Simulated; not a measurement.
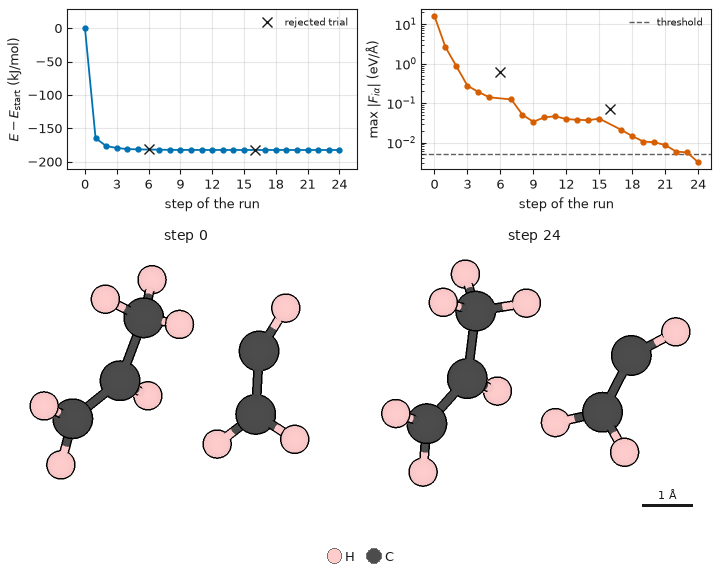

First and last geometry of a relaxation of C5H9 (multiplicity 2) (started from a transition state, displaced along its imaginary mode), with the history of the run. Style: ball-and-stick. Shown at a tilt.

All numbers below come from an electronic-structure code, UKS PBE0-D4/def2-TZVP. (force threshold 0.005 eV/Å; at most 200 steps)

### What do the curves and the structures tell?

It converged. After 22 accepted moves (24 points after the start) the energy has fallen by 182.4 kJ/mol. The largest force component goes from 16 to 0.0032 eV/Å. The line search rejected the trial steps at points 6, 16 of the run, counted from 0. The largest move after the best rigid fit is that of an H atom, 0.99 Å. Largest moves by element: H 0.99 Å, C 0.51 Å. Near-neighbour distances that change, for instance: C–H 0.850 → 1.095 Å, C–C 1.524 → 1.489 Å, C–C 1.313 → 1.326 Å, C–H 1.106 → 1.094 Å. Bond angles that change, for instance: C–C–H 146.4° → 138.4°, C–C–H 116.6° → 121.4°, H–C–H 111.1° → 108.2°. The run took about 80 s of wall time on a shared GPU.

```tsv
step	E − E(0), kJ/mol	largest force component, eV/Å	note
0	0.00	16.2000	
1	-164.65	2.6370	
2	-176.43	0.8601	
3	-179.40	0.2775	
4	-181.00	0.1926	
5	-181.52	0.1403	
6	-180.63	0.6224	rejected
7	-181.93	0.1243	
8	-182.20	0.0510	
9	-182.28	0.0337	
10	-182.32	0.0435	
11	-182.34	0.0466	
12	-182.36	0.0393	
13	-182.37	0.0379	
14	-182.38	0.0368	
15	-182.38	0.0405	
16	-182.37	0.0731	rejected
17	-182.39	0.0211	
18	-182.40	0.0146	
19	-182.40	0.0106	
20	-182.40	0.0102	
21	-182.40	0.0087	
22	-182.40	0.0059	
23	-182.40	0.0056	
24	-182.40	0.0032
```

Hardware: one NVIDIA H100 GPU, with 2 threads (processor not recorded). The GPU was shared, and the program was a development build.
